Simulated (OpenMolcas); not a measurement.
# CHF2 (difluoromethyl radical): a chain of runs

Aim: the energy (UHF/STO-3G), then the energy (CASSCF(3,3)/STO-3G), then a single-point energy (CASPT2(3,3)/STO-3G), then a single-point energy (SC-NEVPT2(3,3)/STO-3G), then the energy (MRCI(3,3)/STO-3G) of CHF2 (difluoromethyl radical). 

Program for the calculation: OpenMolcas 26.06.

2 further runs of the same task are left out: 1 for a known fault of the program, 1 set aside as unsound or not needed.

## Step 1: The structure to begin with

The species is CHF2 (4 atoms), meant as a doublet with charge 0. SMILES: `F[CH]F`. The F1–C2 distance was set to 1.651 Å, away from the relaxed value.

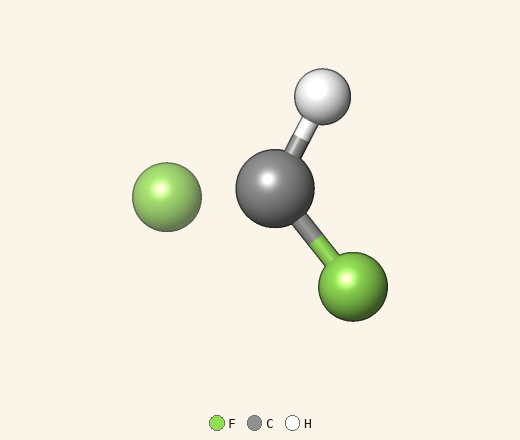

Viewed from a chosen angle; fluorine green, carbon grey, hydrogen white.

## Step 2: The energy at UHF/STO-3G (run 1)

File step1.inp:

```
>>> EXPORT MOLCAS_PRINT=2

&gateway
  baslib
  $CurrDir
  basisset
  F.STO-3G....
  F1 -1.519911 0.314902 -0.238228 angstrom
  F3 0.433100 -1.166800 -0.029600 angstrom
  End of Basis
  basisset
  C.STO-3G....
  C2 0.038600 0.063400 0.244400 angstrom
  End of Basis
  basisset
  H.STO-3G....
  H4 0.736500 0.838700 -0.073100 angstrom
  End of Basis

&seward

&scf
  uhf
  spin
  2
  scramble
  0.25
  prorbitals
  1 1
```

The basis set STO-3G is read from a file made from the Basis Set Exchange's data (not shown).

Started as:

```bash
$ export MOLCAS_MEM=1860
$ pymolcas step1.inp > step1.log
```

The log of the run (excerpt; [...] marks lines left out):

```text
--- Start Module: gateway ---
[...]
--- Stop Module: gateway /rc=_RC_ALL_IS_WELL_ ---
--- Start Module: seward ---
[...]
      Basis functions           16
--- Stop Module: seward /rc=_RC_ALL_IS_WELL_ ---
--- Start Module: scf ---
[...]
       Convergence after  23 Iterations
[...]
::    Total SCF energy                               -233.9447544507
[...]
      Total spin, S                                     0.5631708325
[...]
      Total electronic charge=   25.000000
      Total            charge=   -0.000000
[...]
      Dipole Moment (debye):
      Origin of the operator (angstrom)=   -0.3812   -0.2858   -0.0437
                   X=  9.2780E-01               Y=  5.7956E-01               Z=  1.7389E-01           Total=  1.1077E+00
      Quadrupole Moment (debye*angstrom):
[...]
--- Stop Module: scf /rc=_RC_ALL_IS_WELL_ ---
[...]
```

Wall time 2 s (1 thread of Arm Neoverse V1, shared host); peak memory 0.37 GiB.

## Step 3: A single-point energy at CASSCF(3,3)/STO-3G (run 2)

File step2.inp:

```
* CHF2 CASSCF
&GATEWAY
BasLib=$CurrDir
BasisSet
F.STO-3G....
F1 -1.519911 0.314902 -0.238228 angstrom
F3 0.433100 -1.166800 -0.029600 angstrom
End of Basis
BasisSet
C.STO-3G....
C2 0.038600 0.063400 0.244400 angstrom
End of Basis
BasisSet
H.STO-3G....
H4 0.736500 0.838700 -0.073100 angstrom
End of Basis
&SEWARD
&RASSCF
FileOrb=$CurrDir/step1.UnaOrb
Spin=2
Nactel=3 0 0
Inactive=11
Ras2=3
OrbListing=Nothing
OrbAppear=Compact
```

The basis set STO-3G is read from a file made from the Basis Set Exchange's data (not shown).

Started as:

```bash
$ export MOLCAS_MEM=1860
$ pymolcas step2.inp > step2.log
```

The log of the run (excerpt; [...] marks lines left out):

```text
--- Start Module: gateway ---
[...]
--- Stop Module: gateway /rc=_RC_ALL_IS_WELL_ ---
--- Start Module: seward ---
[...]
      Basis functions           16
--- Stop Module: seward /rc=_RC_ALL_IS_WELL_ ---
--- Start Module: rasscf ---
[...]
      Number of active orbitals                  3
[...]
      Spin quantum number                      0.5
[...]
      Active orbitals                            3
[...]
      Number of CSFs                             8
[...]
      Number of root(s) required                 1
[...]
      Convergence after 11 iterations
[...]
      printout of CI-coefficients larger than  0.05 for root  1
      energy=    -233.992557
      conf/sym  111     Coeff  Weight
             1  2u0  -0.97239 0.94555
             4  udu   0.05051 0.00255
             5  02u   0.05730 0.00328
             7  u02   0.05792 0.00335
             8  0u2  -0.21036 0.04425
      Natural orbitals and occupation numbers for root  1
      sym 1:   1.898095   0.999932   0.101973
      ************************************************************************************************************************
      *                                                    Final results                                                     *
[...]
::    RASSCF root number  1 Total energy:   -233.99255749
[...]
      Total electronic charge=   25.000000
      Total            charge=   -0.000000
[...]
      Dipole Moment (debye):
      Origin of the operator (angstrom)=   -0.3812   -0.2858   -0.0437
                   X=  7.3856E-01               Y=  6.0860E-01               Z=  7.4256E-02           Total=  9.5988E-01
      Quadrupole Moment (debye*angstrom):
[...]
--- Stop Module: rasscf /rc=_RC_ALL_IS_WELL_ ---
[...]
```

Run time: 1.8 s. Hardware: 1 thread of Arm Neoverse V1, shared host; peak memory 0.37 GiB.

## Step 4: A single-point energy at CASPT2(3,3)/STO-3G (run 3)

File step3.inp:

```
&GATEWAY
BasLib = $CurrDir
BasisSet
F.STO-3G....
F1 -1.519911 0.314902 -0.238228 angstrom
F3 0.433100 -1.166800 -0.029600 angstrom
End of Basis
BasisSet
C.STO-3G....
C2 0.038600 0.063400 0.244400 angstrom
End of Basis
BasisSet
H.STO-3G....
H4 0.736500 0.838700 -0.073100 angstrom
End of Basis
&SEWARD
&RASSCF
FileOrb = $CurrDir/step2.RasOrb
Spin = 2
Nactel = 3 0 0
Inactive = 11
Ras2 = 3
OrbListing = Nothing
OrbAppear = Compact
&CASPT2
Imaginary = 0.1
Frozen = 3
```

The basis set STO-3G is read from a file made from the Basis Set Exchange's data (not shown).

Started as:

```bash
$ export MOLCAS_MEM=1860
$ pymolcas step3.inp > step3.log
```

The log of the run (excerpt; [...] marks lines left out):

```text
--- Start Module: gateway ---
[...]
--- Stop Module: gateway /rc=_RC_ALL_IS_WELL_ ---
[...]
      Basis functions           16
[...]
--- Start Module: rasscf ---
[...]
      Number of active orbitals                  3
[...]
      Spin quantum number                      0.5
[...]
      Active orbitals                            3
[...]
      Number of CSFs                             8
[...]
      Number of root(s) required                 1
[...]
      Convergence after  4 iterations
[...]
      printout of CI-coefficients larger than  0.05 for root  1
      energy=    -233.992557
      conf/sym  111     Coeff  Weight
             1  2u0  -0.97239 0.94555
             4  udu   0.05051 0.00255
             5  02u   0.05730 0.00328
             7  u02   0.05792 0.00335
             8  0u2  -0.21036 0.04425
      Natural orbitals and occupation numbers for root  1
      sym 1:   1.898095   0.999932   0.101973
      ************************************************************************************************************************
      *                                                    Final results                                                     *
[...]
::    RASSCF root number  1 Total energy:   -233.99255749
[...]
      Total electronic charge=   25.000000
      Total            charge=   -0.000000
[...]
      Dipole Moment (debye):
      Origin of the operator (angstrom)=   -0.3812   -0.2858   -0.0437
                   X=  7.3857E-01               Y=  6.0859E-01               Z=  7.4253E-02           Total=  9.5988E-01
      Quadrupole Moment (debye*angstrom):
[...]
--- Stop Module: rasscf /rc=_RC_ALL_IS_WELL_ ---
--- Start Module: caspt2 ---
[...]
 ###    WARNING: User changed nr of frozen orbitals.                         ###
 ###############################################################################
[...]
      E2 (Variational):          -0.0536450664
      Total energy:            -234.0462025527
[...]
      Reference weight:           0.97708
[...]
::    CASPT2 Root  1     Total energy:   -234.04620255
[...]
--- Stop Module: caspt2 /rc=_RC_ALL_IS_WELL_ ---
[...]
```

Run time: 1.8 s. Hardware: 1 thread of Arm Neoverse V1, shared host; peak memory 0.37 GiB.

## Step 5: A single-point energy at SC-NEVPT2(3,3)/STO-3G (run 4)

File step4.input:

```
&GATEWAY
  BasLib=$CurrDir
  BasisSet
  F.STO-3G....
  F1 -1.519911 0.314902 -0.238228 angstrom
  F3 0.433100 -1.166800 -0.029600 angstrom
  End of Basis
  BasisSet
  C.STO-3G....
  C2 0.038600 0.063400 0.244400 angstrom
  End of Basis
  BasisSet
  H.STO-3G....
  H4 0.736500 0.838700 -0.073100 angstrom
  End of Basis

&SEWARD

&RASSCF
  FileOrb=$CurrDir/step2.RasOrb
  Spin=2
  Nactel=3 0 0
  Inactive=11
  Ras2=3
  OrbListing=Nothing
  OrbAppear=Compact

&CASPT2
  SC-NEVPT2
  Frozen=3
```

The basis set STO-3G is read from a file made from the Basis Set Exchange's data (not shown).

Started as:

```bash
$ export MOLCAS_MEM=1860
$ pymolcas step4.input > step4.log
```

The log of the run (excerpt; [...] marks lines left out):

```text
--- Start Module: gateway ---
[...]
--- Stop Module: gateway /rc=_RC_ALL_IS_WELL_ ---
[...]
      Basis functions           16
[...]
--- Start Module: rasscf ---
[...]
      Number of active orbitals                  3
[...]
      Spin quantum number                      0.5
[...]
      Active orbitals                            3
[...]
      Number of CSFs                             8
[...]
      Number of root(s) required                 1
[...]
      Convergence after  4 iterations
[...]
      printout of CI-coefficients larger than  0.05 for root  1
      energy=    -233.992557
      conf/sym  111     Coeff  Weight
             1  2u0  -0.97239 0.94555
             4  udu   0.05051 0.00255
             5  02u   0.05730 0.00328
             7  u02   0.05792 0.00335
             8  0u2  -0.21036 0.04425
      Natural orbitals and occupation numbers for root  1
      sym 1:   1.898095   0.999932   0.101973
      ************************************************************************************************************************
      *                                                    Final results                                                     *
[...]
::    RASSCF root number  1 Total energy:   -233.99255749
[...]
      Total electronic charge=   25.000000
      Total            charge=   -0.000000
[...]
      Dipole Moment (debye):
      Origin of the operator (angstrom)=   -0.3812   -0.2858   -0.0437
                   X=  7.3857E-01               Y=  6.0859E-01               Z=  7.4253E-02           Total=  9.5988E-01
      Quadrupole Moment (debye*angstrom):
[...]
--- Stop Module: rasscf /rc=_RC_ALL_IS_WELL_ ---
--- Start Module: caspt2 ---
[...]
 ###    WARNING: User changed nr of frozen orbitals.                         ###
 ###############################################################################
[...]
      E2 (Variational):          -0.0517478596
[...]
      E2 (Variational):          -0.0515204945
      Total energy:            -234.0440779809
[...]
      Reference weight:           0.97900
[...]
::    SC-NEVPT2 Root  1     Total energy:   -234.04407798
[...]
--- Stop Module: caspt2 /rc=_RC_ALL_IS_WELL_ ---
[...]
```

It took 1.8 s on 1 thread of Arm Neoverse V1, shared host; peak memory 0.37 GiB.

## Step 6: A single-point energy at MRCI(3,3)/STO-3G (run 5)

File step5.inp:

```
* CHF2 MRCI
&GATEWAY
BasLib = $CurrDir
BasisSet
F.STO-3G....
F1 -1.519911 0.314902 -0.238228 angstrom
F3 0.433100 -1.166800 -0.029600 angstrom
End of Basis
BasisSet
C.STO-3G....
C2 0.038600 0.063400 0.244400 angstrom
End of Basis
BasisSet
H.STO-3G....
H4 0.736500 0.838700 -0.073100 angstrom
End of Basis
&SEWARD
&RASSCF
FileOrb = $CurrDir/step2.RasOrb
Spin = 2
Nactel = 3 0 0
Inactive = 11
Ras2 = 3
OrbListing = Nothing
OrbAppear = Compact
&MOTRA
LumOrb
Frozen = 3
&GUGA
Electrons = 19
Spin = 2
Inactive = 8
Active = 3
CIAll = 1
&MRCI
SDCI
```

The basis set STO-3G is read from a file made from the Basis Set Exchange's data (not shown).

Started as:

```bash
$ export MOLCAS_MEM=1860
$ pymolcas step5.inp > step5.log
```

The log of the run (excerpt; [...] marks lines left out):

```text
--- Start Module: gateway ---
[...]
--- Stop Module: gateway /rc=_RC_ALL_IS_WELL_ ---
[...]
      Basis functions           16
[...]
      Number of active orbitals                  3
[...]
      Spin quantum number                      0.5
[...]
      Active orbitals                            3
[...]
      Number of CSFs                             8
[...]
      Number of root(s) required                 1
[...]
      Convergence after  4 iterations
[...]
      printout of CI-coefficients larger than  0.05 for root  1
      energy=    -233.992557
      conf/sym  111     Coeff  Weight
             1  2u0  -0.97239 0.94555
             4  udu   0.05051 0.00255
             5  02u   0.05730 0.00328
             7  u02   0.05792 0.00335
             8  0u2  -0.21036 0.04425
      Natural orbitals and occupation numbers for root  1
      sym 1:   1.898095   0.999932   0.101973
      ************************************************************************************************************************
      *                                                    Final results                                                     *
[...]
::    RASSCF root number  1 Total energy:   -233.99255749
[...]
      Dipole Moment (debye):
      Origin of the operator (angstrom)=   -0.3812   -0.2858   -0.0437
                   X=  7.3857E-01               Y=  6.0859E-01               Z=  7.4253E-02           Total=  9.5988E-01
      Quadrupole Moment (debye*angstrom):
[...]
      *** WARNING: Default frozen orbitals is overwritten by user input.
      *** Default values:   3
[...]
--- Start Module: guga ---
[...]
--- Stop Module: guga /rc=_RC_ALL_IS_WELL_ ---
--- Start Module: mrci ---
[...]
       (But an ACPF correction will be computed)
       USE THE DEFAULT ACPF G-VALUE GFAC=  0.10526315789473684
[...]
                      CI ENERGY:  -234.06354484
[...]
                ACPF CORRECTION:    -0.00350182
[...]
      Total electronic charge=   25.000000
      Total            charge=   -0.000000
[...]
     ACPF CORRECTION:     -0.00350182
[...]
  CI State   1     Total energy:   -234.06354484     QDav:     -0.00393665     QACPF:     -0.00350182
[...]
--- Stop Module: mrci /rc=_RC_ALL_IS_WELL_ ---
[...]
```

Run time: 2.6 s. Hardware: 1 thread of Arm Neoverse V1, shared host; peak memory 0.37 GiB.

## Step 7: Summary of results

| quantity | value |
| --- | --- |
| run 1, UHF/STO-3G: total energy | -233.94475 Eh |
| run 1, UHF/STO-3G: dipole moment | 1.11 D |
| run 1, UHF/STO-3G: HOMO energy (highest over α and β) | -9.06 eV |
| run 1, UHF/STO-3G: LUMO energy (lowest over α and β) | 7.28 eV |
| run 1, UHF/STO-3G: ⟨S²⟩ | 0.880 |
| run 2, CASSCF(3,3)/STO-3G: total energy | -233.99256 Eh |
| run 2, CASSCF(3,3)/STO-3G: dipole moment (CASSCF density) | 0.96 D |
| run 3, CASPT2(3,3)/STO-3G: total energy | -234.04620 Eh |
| run 3, CASPT2(3,3)/STO-3G: dipole moment (CASSCF density) | 0.96 D |
| run 4, SC-NEVPT2(3,3)/STO-3G: total energy | -234.04408 Eh |
| run 4, SC-NEVPT2(3,3)/STO-3G: dipole moment (CASSCF density) | 0.96 D |
| run 5, MRCI(3,3)/STO-3G: total energy | -234.06354 Eh |
| run 5, MRCI(3,3)/STO-3G: dipole moment (CASSCF density) | 0.96 D |

**Reading.** ⟨S²⟩ (run 1, UHF/STO-3G) is 0.88 where a pure doublet has 0.75: the reference is spin-contaminated. Mulliken charges (run 1, UHF/STO-3G) run from -0.12 on F3 to +0.16 on C2; they depend strongly on the basis. Mulliken charges (run 2, CASSCF(3,3)/STO-3G) run from -0.13 on F3 to +0.14 on C2. Mulliken charges (run 3, CASPT2(3,3)/STO-3G) of the CASSCF density run from -0.13 on F3 to +0.14 on C2; they depend strongly on the basis.
